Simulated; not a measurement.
**ZrHSe$_{2}$: geometry relaxation (part 1 of 3)**

System: ZrHSe$_{2}$ (slab, 4 atoms in the cell).
Method: DFT PBE+D3(BJ), scalar-relativistic, plane waves, PAW, PAW set soft_1, spin-polarised.

The input holds or restrains some coordinates.

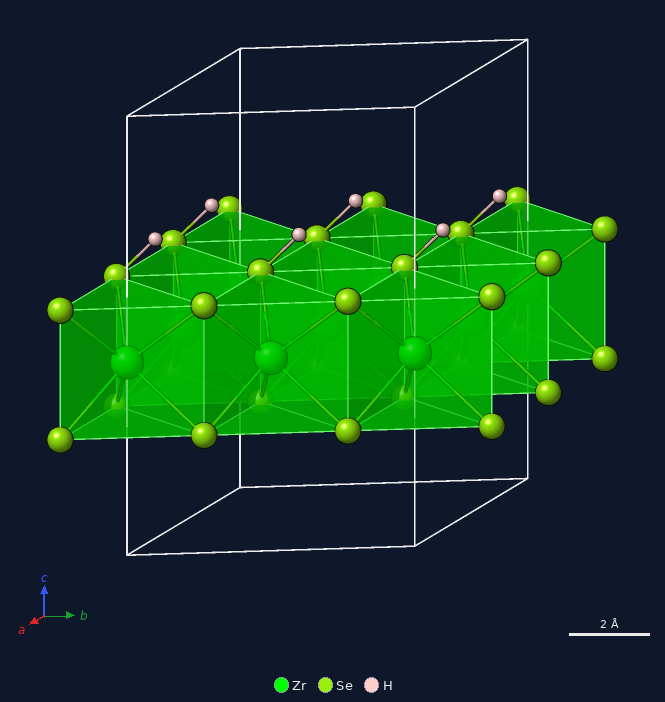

Figure 1. The structure as given in the input (polyhedral view of the 2 × 2 repeat of the cell, with the vacuum cut short, seen slightly off an axis; polyhedra are completed across the faces of the cell).

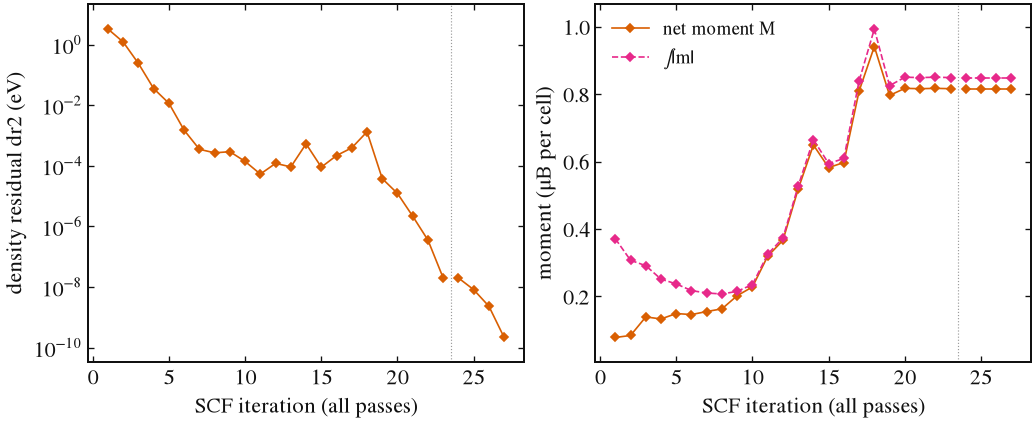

Figure 2. Convergence of the self-consistent field: density residual dr2 and magnetic moment against the SCF iteration. The dotted lines part the SCF passes of the relaxation: geometry steps, rejected trials and re-solves on a re-selected basis. The passes take 23 and 4 iterations. The net moment goes from 0.1 to 0.8 μB per cell.

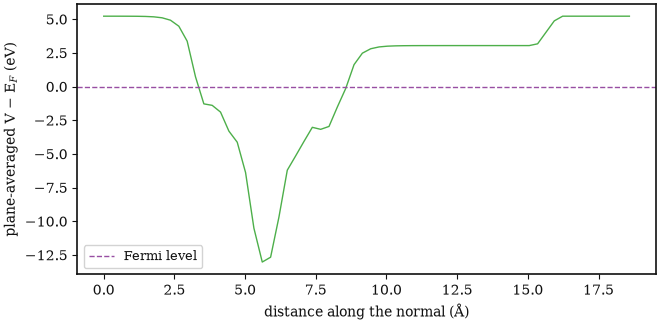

Figure 3. Plane average of the electrostatic potential energy of an electron across the cell, from the Fermi level. The vacuum level lies 3.04 eV above the Fermi level on the upper side and 5.22 eV on the lower.

The input that produced these results follows, with the program's output.

## Input
```yaml
crystal:
  lattice:
    - [3.6643111486, 0.0, 0.0]
    - [-1.8321555743, 3.1733865421, 0.0]
    - [0.0, 0.0, 18.8858893455]
  atoms:
    - { symbol: Zr, position: [0.0, 0.0, 0.3014390569] }
    - { symbol: Se, position: [0.3333333333, 0.6666666667, 0.3910797744] }
    - { symbol: Se, position: [0.3333333333, 0.6666666667, 0.2117983393] }
    - { symbol: H, position: [0.5, 1.0, 0.4484179587], spin: 1.0 }
basis:
  ecutwfc: 420
kpoints:
  mp_grid: { grid: [9, 9, 1] }
hamiltonian:
  xc: pbe
  pseudopotentials: { kind: paw, paw: { folder: soft_1 } }
  dispersion: d3bj
scf:
  occupations: { method: gaussian, width: 0.05 }
output:
  forces: true
  eigenvalues: true
  populations: true
magnetization:
  spin_polarized: true
relax:
  adjacent_minimum: "off"
  f_tol: 0.025
  max_steps: 16
  constraints: [{ sites: [0, 1, 2] }, { sites: [3], fix: xy }]
efield:
  axis: 3
  dipole_correction: true
  ramp_width: 0.04
```

Run as:
```bash
dft run input.yaml --threads 1 --pin off --max-ram 3072MiB --backend cpu --events-out ev --progress --plain --runs-dir out
```

## What the program printed
```
Engine: dft, x86_64-unknown-linux-gnu
Pseudopotentials: kind: paw
Pseudopotential: Zr, paw, valence charge 12, recommended cutoff 420 eV (normal), [file]
Pseudopotential: Se, paw, valence charge 16, recommended cutoff 420 eV (normal), [file]
Pseudopotential: H, paw, valence charge 1, recommended cutoff 420 eV (normal), [file]
Functional definition: PBE
  parameter kappa = 0.804
  parameter beta = 0.06672455060314922
  exchange = pbe_x(kappa = kappa, mu = beta*pi^2/3)
  correlation = pbe_c(beta = beta)
Crystal: 4 atoms, lattice volume = 219.610 Å³
Basis set: ecut = 420 eV, 4263 PW (Γ), exchange–correlation on 50×50×256 points (8 copies of the dense FFT grid, shifted against one another)
Bands: 28, of which v1, the nominal top of the filled ones, is band 23 counted from 1 (22 counted from 0)
Symmetry: 2 space group operations
k-points: 25 of 81 (time reversal used)
Non-local potential: Zr, projectors of the file, l = 0: 3, l = 1: 2, l = 2: 2, l = 3: 1
Non-local potential: Se, projectors of the file, l = 0: 2, l = 1: 2, l = 2: 3, l = 3: 1
Non-local potential: H, projectors of the file, l = 0: 2, l = 1: 1
PAW form: soft (Blöchl's): semilocal exchange-correlation on the pseudo side does not see the compensation charge
PAW one-centre angular grid: Zr, 590 points (default); XC on 64 Gauss nodes
PAW one-centre angular grid: Se, 590 points (default); XC on 64 Gauss nodes
PAW one-centre angular grid: H, 110 points (default); XC on 64 Gauss nodes
Initial density: superposition of atomic densities (neutral atoms: chi_scale 0, normalization atom)
Starting moments: Σ|m| = 1 μB on 1 of 4 sites
Initial wavefunctions: pseudopotential atomic-orbital guess
Functional: x = pbe(κ = 0.804, μ = 0.2195149727645171), c = pbe(β = 0.06672455060314922)
```

Cost: the PBE+D3(BJ) relaxation behind this (4 atoms in its input) took 54 s of wall time on one thread of Intel Xeon 6975P-C (Granite Rapids), with a peak memory of 0.61 GiB. The host was shared, and the program was a development build.
